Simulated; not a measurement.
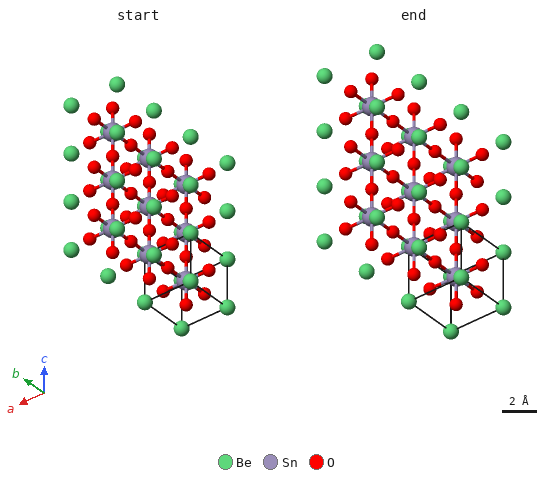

The structure of a crystal of BeSnO$_{3}$ (a generated structure, set up in Pm-3m) (coarse preliminary run) before (left) and after (right) a relaxation, at one scale.

Style: ball-and-stick. Shown: the cell of the calculation, repeated 1 × 3 × 3 with one cell outlined, from a free direction.

Level of theory: DFT PBEsol, scalar-relativistic, plane waves, PAW.

The input:
```yaml
crystal:
  lattice:
    - [3.4528362573, 0.0, 0.0]
    - [0.0, 3.4528362573, 0.0]
    - [0.0, 0.0, 3.4528362573]
  atoms:
    - { symbol: Be, position: [0.0, 0.0, 0.0] }
    - { symbol: Sn, position: [0.5, 0.5, 0.5] }
    - { symbol: O, position: [0.5, 0.5, 0.0] }
    - { symbol: O, position: [0.0, 0.5, 0.5] }
    - { symbol: O, position: [0.5, 0.0, 0.5] }
basis:
  ecutwfc: 420
kpoints:
  mp_grid: { grid: [6, 6, 6] }
hamiltonian:
  xc: pbesol
scf:
  occupations: { method: gaussian, width: 0.1 }
output:
  forces: true
  stress: true
  eigenvalues: true
relax:
  adjacent_minimum: "off"
  f_tol: 0.05
  max_steps: 80
  cell: { stress_tol: 0.5 }
```

**Summarise the run.**

The atoms keep their places relative to the cell (all moves are under 0.005 Å). Cell: a = b = c 3.453 → 3.958 Å (+14.6 %). Volume +50.6 %. Some distances before and after: Sn2–O3 1.726 → 1.979 Å. The space group stays Pm-3m (No. 221). After 6 accepted moves (8 points after the start) the energy has fallen by 1544 meV per atom. All forces vanish by symmetry, so only the cell relaxes. Pressure: 168.77 GPa at the start and 0.09 GPa at the end. The SCF was repeated twice at an unchanged geometry on a basis and grid sized afresh for the cell, which shifted the energy by 117 meV per atom at most. The run took of the order of 17 core-seconds on a shared host.
